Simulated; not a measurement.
# States layer by layer in four layers of Hf₂CO₂ MXene

The density of states of four layers of Hf₂CO₂ MXene, projected onto the atoms of each layer (PBE-D3(BJ), 18 × 18 k-points in the plane). Symbols along the top name the layers, the dashed line is the valence edge. The brightest or darkest 1 % of values share one colour.

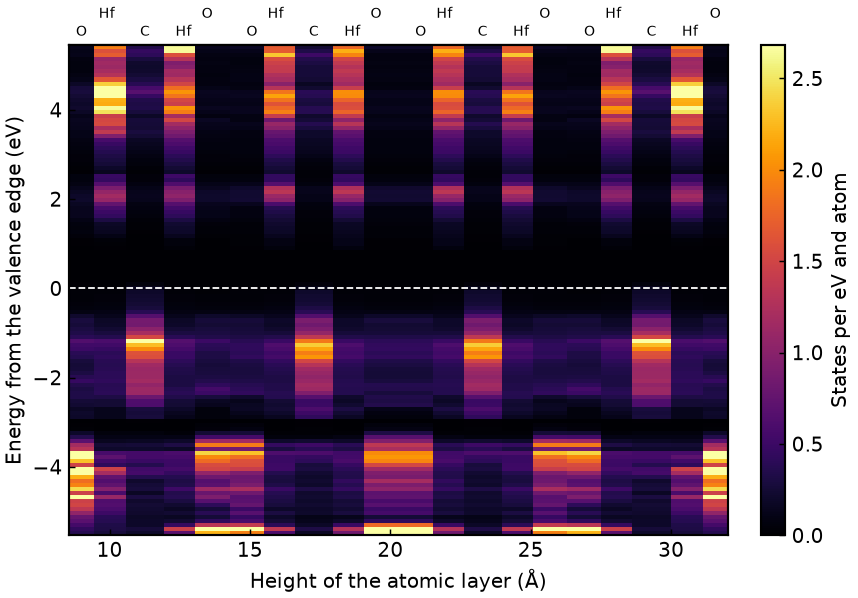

On this mesh of k-points the gap is 0.71 eV, and no layer has states in it. In the top 1 eV of the valence band the C layers at 11.3, 17.3, 23.3 and 29.3 Å have the most states per atom (0.52 per eV), in the lowest 1 eV of the conduction band the Hf layers at 12.6 and 27.9 Å (0.18). Spin–orbit coupling is left out. Whether such a sheet can be made isn't tested here.

Unless a measurement is named, the values are calculated.

Cost of the run (SCF, bands and DOS, PBE-D3(BJ), Hf2CO2, 20 atoms, k-mesh 18×18×1, cutoff 420 eV): 5 min of wall time on 4 threads of Arm Neoverse V1, shared host.
